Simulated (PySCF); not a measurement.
## Geometry relaxation of C₂H₇FSi₂

System: C₂H₇FSi₂.
Method: PBE0-D3(BJ)/def2-SVP geometry optimisation, gas phase (PySCF 2.14.0).

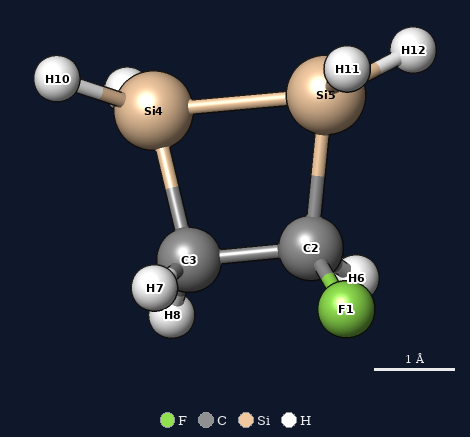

*The starting structure (ball-and-stick view, seen at a tilt; atoms are numbered from 1 in the order of the input).*

Bond lengths as drawn: C–C 1.55 Å, C–F 1.41 Å, C–H 1.06 to 1.10 Å, C–Si 1.94 to 1.95 Å, H–Si 1.47 to 1.49 Å and Si–Si 2.31 Å.

### The input
```
{"job": {"xc": "PBE0", "basis": "def2-SVP", "d3": "d3bj", "grid": 1, "shake": 0.01, "kind": "geom"}, "charge": 0, "multiplicity": 1}
F      0.290040    -2.310270    -0.375970
C      0.199070    -0.930850    -0.667610
C     -1.148240    -0.320690    -0.197530
Si    -0.476400     1.319010     0.610860
Si     1.495030     0.168440     0.277900
H      0.299890    -0.859440    -1.757070
H     -1.551610    -0.983100     0.561120
H     -1.845910    -0.229420    -0.994510
H     -0.817120     2.495580    -0.194600
H     -1.095250     1.559040     1.947610
H      2.122080    -0.588200     1.376190
H      2.568110     0.651630    -0.595420
```

The first line tells a small driver script what to run in PySCF; the rest is the geometry in Å.

Launched with:
```bash
OMP_NUM_THREADS=1 python <driver script> task.json out
```

### What the program printed
```
step   0  E = -758.46485776  max force = 0.034919
step   1  E = -758.47106609  max force = 0.005309
step   2  E = -758.47150261  max force = 0.002089
step   3  E = -758.47199121  max force = 0.003995
step   4  E = -758.47250654  max force = 0.005713
step   5  E = -758.47295832  max force = 0.004397
step   6  E = -758.47321348  max force = 0.001922
step   7  E = -758.47339514  max force = 0.001474
step   8  E = -758.47343683  max force = 0.001122
step   9  E = -758.47346804  max force = 0.000377
step  10  E = -758.47347118  max force = 0.000173
optimisation converged
```

### Trajectory as extended XYZ (Å, eV, eV/Å), 11 frames, from step=0 to step=10
```
12
Properties=species:S:1:pos:R:3:forces:R:3 step=0 energy=-20638.88003
F     0.2900   -2.3103   -0.3760   -0.0985   0.8481  -0.1011
C     0.1991   -0.9308   -0.6676   -0.0771  -0.9285   0.4142
C    -1.1482   -0.3207   -0.1975    1.7956   0.3153   0.5430
Si   -0.4764    1.3190    0.6109   -0.9651  -0.5697   0.1780
Si    1.4950    0.1684    0.2779   -0.1897  -0.5710  -0.2929
H     0.2999   -0.8594   -1.7571    0.0684   0.2274  -0.2396
H    -1.5516   -0.9831    0.5611   -0.2623  -0.2580   0.4805
H    -1.8459   -0.2294   -0.9945   -1.0445   0.1341  -0.9060
H    -0.8171    2.4956   -0.1946    0.1422   0.4890  -0.3868
H    -1.0953    1.5590    1.9476    0.2010   0.0035   0.1710
H     2.1221   -0.5882    1.3762    0.0438  -0.0610   0.4349
H     2.5681    0.6516   -0.5954    0.3862   0.3709  -0.2951
12
Properties=species:S:1:pos:R:3:forces:R:3 step=1 energy=-20639.04896
F     0.2301   -2.2673   -0.7358    0.0262  -0.0890   0.0671
C     0.1886   -0.8922   -0.7499   -0.0793  -0.0037  -0.2730
C    -1.1380   -0.3328   -0.1975   -0.1654  -0.0537  -0.2065
Si   -0.5093    1.2570    0.6747    0.1045  -0.0216  -0.0742
Si    1.4851    0.0767    0.3145    0.0214   0.1251  -0.0693
H     0.3025   -0.5816   -1.8118    0.0198   0.0898   0.2043
H    -1.5243   -1.0375    0.5614    0.0607   0.0734  -0.0030
H    -1.9144   -0.2162   -0.9796    0.0668  -0.0562   0.2535
H    -0.7198    2.5012   -0.1257    0.0288   0.0066  -0.0008
H    -1.0040    1.4783    2.0636   -0.0643  -0.0122   0.0274
H     2.0462   -0.6820    1.4715   -0.0391  -0.0338   0.0112
H     2.5977    0.6700   -0.4923    0.0198  -0.0247   0.0634
12
Properties=species:S:1:pos:R:3:forces:R:3 step=2 energy=-20639.06084
F     0.2378   -2.2660   -0.7411    0.0167   0.0210  -0.0179
C     0.1871   -0.8891   -0.7592   -0.0644  -0.0381  -0.0132
C    -1.1382   -0.3372   -0.1951    0.0044  -0.0034  -0.1074
Si   -0.5064    1.2591    0.6626    0.0316  -0.0142   0.0224
Si    1.4841    0.0790    0.3102    0.0104   0.0515  -0.0421
H     0.3015   -0.5647   -1.8116    0.0004   0.0387   0.0251
H    -1.5066   -1.0347    0.5762    0.0556   0.0292   0.0516
H    -1.9307   -0.2299   -0.9531   -0.0320  -0.0516   0.0601
H    -0.7123    2.5049   -0.1366    0.0185  -0.0048  -0.0097
H    -1.0134    1.4751    2.0508   -0.0288   0.0065  -0.0120
H     2.0281   -0.6922    1.4679   -0.0417  -0.0168   0.0094
H     2.6094    0.6692   -0.4780    0.0293  -0.0181   0.0337
12
Properties=species:S:1:pos:R:3:forces:R:3 step=3 energy=-20639.07414
F     0.2536   -2.2542   -0.7713   -0.0031   0.0465  -0.0949
C     0.1840   -0.8776   -0.7775    0.0095  -0.0424   0.2054
C    -1.1346   -0.3469   -0.1853    0.1307   0.0731  -0.0067
Si   -0.5029    1.2655    0.6420   -0.0630  -0.0108   0.1124
Si    1.4812    0.0812    0.3061    0.0067  -0.0258  -0.0380
H     0.2902   -0.5300   -1.8193   -0.0200   0.0129  -0.1161
H    -1.4563   -1.0300    0.6173    0.0487  -0.0135   0.0840
H    -1.9611   -0.2707   -0.9021   -0.1168  -0.0499  -0.1058
H    -0.7022    2.5082   -0.1635    0.0074  -0.0182  -0.0261
H    -1.0306    1.4817    2.0242    0.0113   0.0374  -0.0312
H     1.9834   -0.7140    1.4671   -0.0412   0.0017   0.0110
H     2.6356    0.6603   -0.4448    0.0297  -0.0110   0.0060
12
Properties=species:S:1:pos:R:3:forces:R:3 step=4 energy=-20639.08816
F     0.2743   -2.2327   -0.8359   -0.0285   0.0604  -0.1339
C     0.1808   -0.8578   -0.8024    0.0931  -0.0545   0.2938
C    -1.1260   -0.3620   -0.1658    0.1735   0.1186   0.0563
Si   -0.5017    1.2752    0.6175   -0.1290  -0.0105   0.1619
Si    1.4759    0.0808    0.3042   -0.0010  -0.0691  -0.0467
H     0.2667   -0.4735   -1.8318   -0.0320   0.0036  -0.1612
H    -1.3720   -1.0246    0.6797    0.0302  -0.0423   0.0758
H    -1.9971   -0.3402   -0.8289   -0.1374  -0.0457  -0.1674
H    -0.6945    2.5046   -0.2093    0.0003  -0.0299  -0.0417
H    -1.0506    1.5085    1.9894    0.0433   0.0590  -0.0377
H     1.9136   -0.7448    1.4707   -0.0355   0.0159   0.0127
H     2.6711    0.6399   -0.3945    0.0229  -0.0055  -0.0119
12
Properties=species:S:1:pos:R:3:forces:R:3 step=5 energy=-20639.10045
F     0.2951   -2.1958   -0.9467   -0.0402   0.0662  -0.1044
C     0.1773   -0.8273   -0.8324    0.1487  -0.0766   0.2261
C    -1.1106   -0.3843   -0.1331    0.1308   0.1059   0.1007
Si   -0.5046    1.2855    0.5925   -0.1377  -0.0123   0.1531
Si    1.4678    0.0752    0.3058   -0.0096  -0.0541  -0.0577
H     0.2286   -0.3870   -1.8428   -0.0314   0.0106  -0.1189
H    -1.2525   -1.0212    0.7571   -0.0129  -0.0614   0.0270
H    -2.0291   -0.4399   -0.7293   -0.0896  -0.0157  -0.1423
H    -0.6919    2.4851   -0.2777   -0.0030  -0.0380  -0.0504
H    -1.0690    1.5624    1.9488    0.0560   0.0570  -0.0268
H     1.8177   -0.7830    1.4784   -0.0220   0.0205   0.0118
H     2.7117    0.6039   -0.3276    0.0109  -0.0019  -0.0183
12
Properties=species:S:1:pos:R:3:forces:R:3 step=6 energy=-20639.10740
F     0.2997   -2.1776   -1.0003   -0.0262   0.0354  -0.0357
C     0.1792   -0.8151   -0.8388    0.0989  -0.0418   0.0831
C    -1.1039   -0.3940   -0.1185    0.0285   0.0256   0.0938
Si   -0.5096    1.2851    0.5942   -0.0693  -0.0179   0.0710
Si    1.4652    0.0715    0.3096    0.0009  -0.0051  -0.0493
H     0.2147   -0.3489   -1.8410   -0.0156   0.0202  -0.0338
H    -1.2195   -1.0325    0.7764   -0.0248  -0.0433  -0.0181
H    -2.0308   -0.4714   -0.7050   -0.0165   0.0147  -0.0657
H    -0.6977    2.4634   -0.3044   -0.0024  -0.0287  -0.0384
H    -1.0676    1.5935    1.9444    0.0350   0.0328  -0.0092
H     1.7901   -0.7911    1.4859   -0.0124   0.0096   0.0083
H     2.7207    0.5906   -0.3096    0.0039  -0.0016  -0.0061
12
Properties=species:S:1:pos:R:3:forces:R:3 step=7 energy=-20639.11234
F     0.2999   -2.1677   -1.0263    0.0074  -0.0165   0.0192
C     0.1849   -0.8105   -0.8329   -0.0135   0.0155  -0.0671
C    -1.1029   -0.4005   -0.1107   -0.0758  -0.0680   0.0502
Si   -0.5163    1.2779    0.6071    0.0267  -0.0152  -0.0378
Si    1.4663    0.0712    0.3151    0.0176   0.0445  -0.0187
H     0.2128   -0.3275   -1.8305    0.0087   0.0187   0.0519
H    -1.2301   -1.0589    0.7695   -0.0114  -0.0018  -0.0434
H    -2.0213   -0.4707   -0.7172    0.0498   0.0332   0.0303
H    -0.7086    2.4345   -0.3189   -0.0018  -0.0063  -0.0115
H    -1.0566    1.6171    1.9547   -0.0023   0.0044   0.0106
H     1.7950   -0.7832    1.4960   -0.0046  -0.0051   0.0028
H     2.7175    0.5917   -0.3131   -0.0008  -0.0033   0.0136
12
Properties=species:S:1:pos:R:3:forces:R:3 step=8 energy=-20639.11347
F     0.3044   -2.1619   -1.0375    0.0124  -0.0131   0.0164
C     0.1862   -0.8070   -0.8320   -0.0256   0.0080  -0.0547
C    -1.1028   -0.4067   -0.1054   -0.0497  -0.0577   0.0320
Si   -0.5187    1.2748    0.6063    0.0287  -0.0052  -0.0280
Si    1.4669    0.0733    0.3172    0.0100   0.0363  -0.0099
H     0.2109   -0.3134   -1.8243    0.0072   0.0088   0.0367
H    -1.2289   -1.0708    0.7700   -0.0062   0.0029  -0.0275
H    -2.0201   -0.4750   -0.7131    0.0356   0.0283   0.0221
H    -0.7130    2.4215   -0.3316   -0.0036  -0.0031  -0.0053
H    -1.0558    1.6263    1.9521   -0.0062   0.0009   0.0069
H     1.7920   -0.7812    1.4994   -0.0033  -0.0033   0.0000
H     2.7193    0.5937   -0.3082    0.0005  -0.0028   0.0113
12
Properties=species:S:1:pos:R:3:forces:R:3 step=9 energy=-20639.11432
F     0.3142   -2.1581   -1.0436    0.0075   0.0039   0.0048
C     0.1882   -0.8052   -0.8297   -0.0117  -0.0022  -0.0050
C    -1.1030   -0.4153   -0.0997    0.0048  -0.0194   0.0015
Si   -0.5218    1.2710    0.6034    0.0122   0.0048   0.0015
Si    1.4678    0.0786    0.3196   -0.0039   0.0091  -0.0060
H     0.2107   -0.3017   -1.8162   -0.0016  -0.0050   0.0000
H    -1.2308   -1.0857    0.7693    0.0009   0.0021   0.0017
H    -2.0174   -0.4768   -0.7100    0.0002   0.0091  -0.0012
H    -0.7211    2.4060   -0.3479   -0.0049  -0.0006  -0.0001
H    -1.0577    1.6350    1.9468   -0.0051  -0.0003  -0.0022
H     1.7907   -0.7748    1.5033   -0.0019   0.0000   0.0005
H     2.7208    0.6004   -0.3024    0.0035  -0.0016   0.0046
12
Properties=species:S:1:pos:R:3:forces:R:3 step=10 energy=-20639.11441
F     0.3187   -2.1582   -1.0420    0.0035   0.0022   0.0023
C     0.1893   -0.8055   -0.8292   -0.0008  -0.0004   0.0036
C    -1.1021   -0.4175   -0.0988    0.0089  -0.0059  -0.0004
Si   -0.5231    1.2710    0.6015    0.0041   0.0033   0.0060
Si    1.4677    0.0812    0.3198   -0.0039   0.0028  -0.0059
H     0.2107   -0.3024   -1.8158   -0.0031  -0.0050  -0.0052
H    -1.2291   -1.0873    0.7707    0.0006  -0.0001   0.0037
H    -2.0166   -0.4788   -0.7087   -0.0042   0.0025  -0.0047
H    -0.7250    2.4035   -0.3522   -0.0040  -0.0003  -0.0005
H    -1.0610    1.6363    1.9438   -0.0023   0.0006  -0.0025
H     1.7891   -0.7716    1.5043   -0.0017   0.0011   0.0008
H     2.7218    0.6028   -0.3003    0.0029  -0.0010   0.0027
```

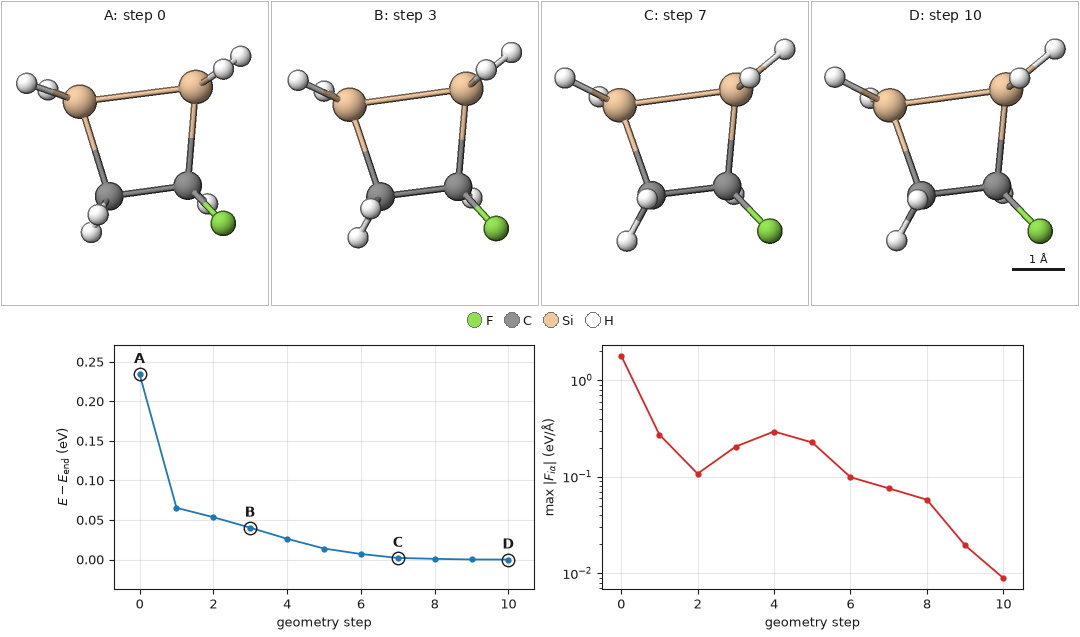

*Frames of the relaxation (ball-and-stick view, seen at a tilt) above the curves, on which the letters mark them (steps are counted from 0).*

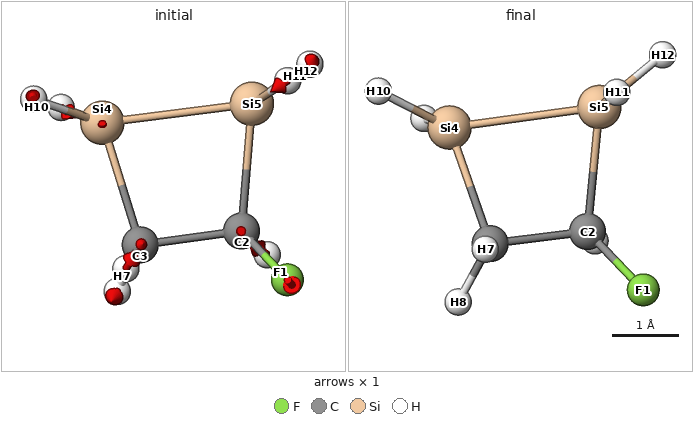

*Before (left) and after (right) the relaxation, at one scale (ball-and-stick view, seen at a tilt). The red arrows give the displacements, at true length.*

The largest move after the best rigid fit is that of F1, 0.52 Å. Largest moves by element: F 0.52 Å, H 0.48 Å, C 0.18 Å, Si 0.11 Å. Distances before and after: C3–H8 1.063 → 1.101 Å, F1–C2 1.413 → 1.375 Å, C3–Si4 1.948 → 1.918 Å, Si4–Si5 2.307 → 2.336 Å. Among the angles that change: Si4–Si5–H11 120.8° → 112.2°, Si5–Si4–H9 121.3° → 115.1°, C2–Si5–H12 112.6° → 117.9°. After 10 geometry steps the energy has fallen by 0.234 eV. Largest force component: 1.8 eV/Å at the start, 0.0089 eV/Å at the end. (Atoms are counted from 1 in the order of the input.)

### Key numbers

| quantity | value |
| --- | --- |
| outcome | converged |
| total energy | −758.473471 hartree |
| dipole moment | 1.48 D |
| point group | C1 |
| hardware | 1 CPU thread, shared host |
| wall time | 97 s |
| peak memory | 0.49 GiB |

Hardware used: one thread of Intel Xeon at 2.7 GHz. The machine was shared with other jobs.
